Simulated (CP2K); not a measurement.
**B3LYP/6-31G(d) (spherical functions) run of C3H4O (methylketene)**

Aim: the vertical ionisation energy of C3H4O (methylketene) at B3LYP/6-31G* (spherical functions), from 2 runs. 

The calculation is run with CP2K 2026.2.

1 further run of the same task is left out (set aside as unsound or not needed).

## 1. Starting point

The species is C3H4O (8 atoms), meant as a singlet with charge 0. SMILES: `CC=C=O`. Geometry: relaxed at PBE0-D4/def2-TZVP.

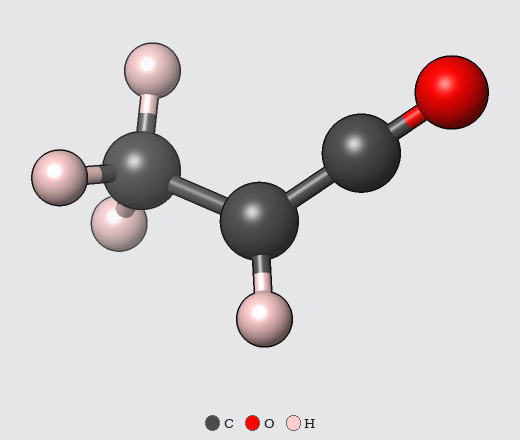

Viewed from a chosen angle; carbon dark grey, oxygen red, hydrogen pink.

## 2. A single-point energy at B3LYP/6-31G(d) (spherical functions)

job.inp reads:

```
&GLOBAL
  PROJECT job
  RUN_TYPE ENERGY
  PRINT_LEVEL MEDIUM
&END

&FORCE_EVAL
  METHOD QS
  &DFT
    BASIS_SET_FILE_NAME ./6_31gs.basis
    POTENTIAL_FILE_NAME POTENTIAL
    CHARGE 0
    MULTIPLICITY 1
    &QS
      METHOD GAPW
      EPS_DEFAULT 1.0E-10
    &END
    &MGRID
      CUTOFF 280
      REL_CUTOFF 50
      NGRIDS 4
    &END
    &POISSON
      PERIODIC NONE
      POISSON_SOLVER MULTIPOLE
    &END
    &SCF
      SCF_GUESS ATOMIC
      EPS_SCF 1.0E-07
      MAX_SCF 150
      ADDED_MOS 10
      &DIAGONALIZATION
        ALGORITHM STANDARD
      &END
      &MIXING
        METHOD DIRECT_P_MIXING
        ALPHA 0.4
      &END
    &END
    &XC
      &XC_FUNCTIONAL
        &HYB_GGA_XC_B3LYP
        &END
      &END
      &HF
        FRACTION 0.2
        &SCREENING
          EPS_SCHWARZ 1.0E-10
          SCREEN_ON_INITIAL_P F
        &END
        &INTERACTION_POTENTIAL
          POTENTIAL_TYPE COULOMB
        &END
        &MEMORY
          MAX_MEMORY 1050
        &END
      &END
    &END
    &PRINT
      &MOMENTS
        PERIODIC F
        REFERENCE COM
        MAX_MOMENT 1
      &END
      &MO ON
        ENERGIES T
        OCCUPATION_NUMBERS T
        NDIGITS 6
        &EACH
          QS_SCF 0
        &END
        ADD_LAST NUMERIC
      &END
      &LOWDIN ON
      &END
      &HIRSHFELD OFF
      &END
      &MO_MOLDEN ON
        NDIGITS 8
      &END
    &END
  &END
  &SUBSYS
    &CELL
      ABC [angstrom] 10.5 9.8 8.7
      PERIODIC NONE
    &END
    &COORD
      UNIT bohr
      C     -0.9963770     1.5062629    -0.3470671
      C     -0.1643495    -1.0652197     0.5192212
      C      2.1214632    -1.9422038     0.1840026
      O      4.1508590    -2.7162923    -0.1154056
      H     -2.5543995     1.3679349    -1.6965016
      H     -1.6374477     2.6552353     1.2455185
      H      0.5430317     2.5188726    -1.2698393
      H     -1.4627803    -2.3246466     1.4800335
    &END
    &TOPOLOGY
      &CENTER_COORDINATES
      &END
    &END
    &KIND C
      BASIS_SET 6-31Gs
      POTENTIAL ALL
      LEBEDEV_GRID 194
      RADIAL_GRID 100
    &END
    &KIND O
      BASIS_SET 6-31Gs
      POTENTIAL ALL
      LEBEDEV_GRID 194
      RADIAL_GRID 100
    &END
    &KIND H
      BASIS_SET 6-31Gs
      POTENTIAL ALL
      LEBEDEV_GRID 194
      RADIAL_GRID 100
    &END
  &END
&END
```

Launch:

```console
$ OMP_NUM_THREADS=1 cp2k.psmp job.inp > job.out
```

Output:

```text
CP2K| version string:                                       CP2K version 2026.2
[...]
 GLOBAL| Method name                                                        CP2K
[...]
 GLOBAL| Run type                                                         ENERGY
[...]
 DFT| Spin restricted Kohn-Sham (RKS) calculation                            RKS
 DFT| Multiplicity                                                             1
[...]
 DFT| Charge                                                                   0
[...]
 FUNCTIONAL| HYB_GGA_XC_B3LYP:
[...]
 QS| Method:                                                                GAPW
[...]
 QS| Density cutoff [a.u.]:                                                140.0
[...]
 QS| Relative density cutoff [a.u.]:                                        25.0
[...]
                             - Atoms:                                          8
[...]
                             - Spherical basis functions:                     64
[...]
 Number of electrons:                                                         30
[...]
     1 P_Mix/Diag. 0.40E+00    2.6     0.61983705      -192.6868921280 -1.93E+02
[...]
    16 DIIS/Diag.  0.89E-07    1.2     0.00000005      -191.9081782430  8.53E-14
  *** SCF run converged in    16 steps ***
[...]
  Overlap energy of the core charge distribution:               0.00001808743687
  Self energy of the core charge distribution:               -165.89025592049973
  Core Hamiltonian energy:                                    -26.37489534632563
  Hartree energy:                                              58.59204267726128
  Exchange-correlation energy:                                 -8.70793024378908
  Hartree-Fock Exchange energy:                                -5.03397756674456
[...]
                     Mulliken Population Analysis
 #  Atom  Element  Kind  Atomic population                           Net charge
       1     C        1          6.457774                             -0.457774
       2     C        1          6.259978                             -0.259978
       3     C        1          5.641768                              0.358232
       4     O        2          8.307115                             -0.307115
       5     H        3          0.836141                              0.163859
       6     H        3          0.836450                              0.163550
       7     H        3          0.839411                              0.160589
       8     H        3          0.821363                              0.178637
 # Total charge                             30.000000                 -0.000000
[...]
  Dipole moment [Debye]
    X= -0.1561629E+01 Y=  0.7374344E+00 Z=  0.1693029E+00  Total=      1.7352689
 ENERGY| Total FORCE_EVAL ( QS ) energy [hartree]           -191.908178243021069
[...]
```

It took 21 s on 1 thread of Arm Neoverse V1, shared host; peak memory 0.52 GiB.

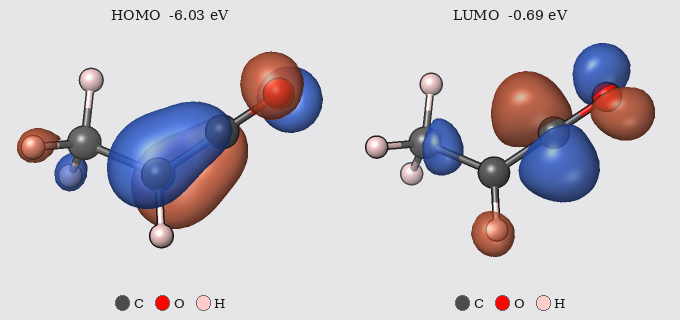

Frontier orbitals of this run, surfaces at ±0.2 Å^-3/2.

## 3. The doublet cation at the same level

run.inp reads:

```
&FORCE_EVAL
 METHOD QS
 &DFT
  BASIS_SET_FILE_NAME ./6_31gs.basis
  POTENTIAL_FILE_NAME POTENTIAL
  CHARGE 1
  MULTIPLICITY 2
  UKS T
  &QS
   METHOD GAPW
   EPS_DEFAULT 1.0E-10
  &END
  &MGRID
   CUTOFF 280
   REL_CUTOFF 50
   NGRIDS 4
  &END
  &POISSON
   PERIODIC NONE
   POISSON_SOLVER MULTIPOLE
  &END
  &SCF
   SCF_GUESS ATOMIC
   EPS_SCF 1.0E-07
   MAX_SCF 100
   ADDED_MOS 10
   &DIAGONALIZATION
    ALGORITHM STANDARD
   &END
   &MIXING
    METHOD DIRECT_P_MIXING
    ALPHA 0.4
   &END
  &END
  &XC
   &XC_FUNCTIONAL
    &HYB_GGA_XC_B3LYP
    &END
   &END
   &HF
    FRACTION 0.2
    &SCREENING
     EPS_SCHWARZ 1.0E-10
     SCREEN_ON_INITIAL_P F
    &END
    &INTERACTION_POTENTIAL
     POTENTIAL_TYPE COULOMB
    &END
    &MEMORY
     MAX_MEMORY 1050
    &END
   &END
  &END
  # extra output
  &PRINT
   &MOMENTS
    PERIODIC F
    REFERENCE COM
    MAX_MOMENT 1
   &END
   &MO ON
    ENERGIES T
    OCCUPATION_NUMBERS T
    NDIGITS 6
    &EACH
     QS_SCF 0
    &END
    ADD_LAST NUMERIC
   &END
   &LOWDIN ON
   &END
   &HIRSHFELD OFF
   &END
  &END
 &END
 # structure
 &SUBSYS
  &CELL
   ABC [angstrom] 10.5 9.8 8.7
   PERIODIC NONE
  &END
  &COORD
   UNIT bohr
   C     -0.9963770     1.5062629    -0.3470671
   C     -0.1643495    -1.0652197     0.5192212
   C      2.1214632    -1.9422038     0.1840026
   O      4.1508590    -2.7162923    -0.1154056
   H     -2.5543995     1.3679349    -1.6965016
   H     -1.6374477     2.6552353     1.2455185
   H      0.5430317     2.5188726    -1.2698393
   H     -1.4627803    -2.3246466     1.4800335
  &END
  &TOPOLOGY
   &CENTER_COORDINATES
   &END
  &END
  &KIND C
   BASIS_SET 6-31Gs
   POTENTIAL ALL
   LEBEDEV_GRID 194
   RADIAL_GRID 100
  &END
  &KIND O
   BASIS_SET 6-31Gs
   POTENTIAL ALL
   LEBEDEV_GRID 194
   RADIAL_GRID 100
  &END
  &KIND H
   BASIS_SET 6-31Gs
   POTENTIAL ALL
   LEBEDEV_GRID 194
   RADIAL_GRID 100
  &END
 &END
&END

&GLOBAL
 PROJECT_NAME run
 RUN_TYPE ENERGY
 PRINT_LEVEL MEDIUM
&END
```

Launch:

```console
$ OMP_NUM_THREADS=1 cp2k.psmp -i run.inp > run.out 2>&1
```

Output (excerpt; [...] marks lines left out):

```text
CP2K| version string:                                       CP2K version 2026.2
[...]
 GLOBAL| Method name                                                        CP2K
[...]
 GLOBAL| Run type                                                         ENERGY
[...]
 DFT| Spin unrestricted (spin-polarized) Kohn-Sham calculation               UKS
 DFT| Multiplicity                                                             2
[...]
 DFT| Charge                                                                   1
[...]
 FUNCTIONAL| HYB_GGA_XC_B3LYP:
[...]
 QS| Method:                                                                GAPW
[...]
 QS| Density cutoff [a.u.]:                                                140.0
[...]
 QS| Relative density cutoff [a.u.]:                                        25.0
[...]
                             - Atoms:                                          8
[...]
                             - Spherical basis functions:                     64
[...]
 Number of electrons:                                                         15
[...]
     1 P_Mix/Diag. 0.40E+00    3.5     0.31863585      -188.6117299753 -1.89E+02
[...]
    23 DIIS/Diag.  0.13E-06    2.1     0.00000007      -191.5837902642 -2.27E-13
  *** SCF run converged in    23 steps ***
[...]
  Overlap energy of the core charge distribution:               0.00001808743687
  Self energy of the core charge distribution:               -165.89025592049973
  Core Hamiltonian energy:                                    -26.85441421108501
  Hartree energy:                                              59.03517012580702
  Exchange-correlation energy:                                 -8.40968606231593
  Hartree-Fock Exchange energy:                                -4.96587927023119
[...]
  Ideal and single determinant S**2 :                    0.750000       0.756487
[...]
                     Mulliken Population Analysis
 #  Atom  Element  Kind  Atomic population (alpha,beta) Net charge  Spin moment
       1     C        1         3.246325     3.270820    -0.517145    -0.024494
       2     C        1         3.358273     2.717920    -0.076192     0.640353
[...]
  Dipole moment [Debye]
    X= -0.2725617E+01 Y=  0.7829482E+00 Z=  0.5174333E+00  Total=      2.8826609
 ENERGY| Total FORCE_EVAL ( QS ) energy [hartree]           -191.583790264212183
[...]
```

Run time: 51 s. Hardware: 1 thread of Arm Neoverse V1, shared host; peak memory 0.63 GiB.

## 4. Summary of results

At B3LYP/6-31G* (spherical functions):

| quantity | value |
| --- | --- |
| singlet C3H4O: total energy | -191.90818 Eh |
| singlet C3H4O: dipole moment | 1.74 D |
| singlet C3H4O: HOMO energy | -6.03 eV |
| singlet C3H4O: LUMO energy | -0.69 eV |
| singlet C3H4O: HOMO–LUMO gap | 5.34 eV |
| doublet cation: total energy | -191.58379 Eh |
| doublet cation: HOMO energy (highest over α and β) | -14.73 eV |
| doublet cation: LUMO energy (lowest over α and β) | -11.60 eV |
| doublet cation: ⟨S²⟩ | 0.756 |
| vertical ionisation energy (to the doublet cation) | 8.827 eV |

In words: Removing an electron at fixed nuclei costs 8.83 eV (204 kcal/mol). −ε(HOMO) before ionisation, 6.03 eV, is 2.79 eV below this ionisation energy.
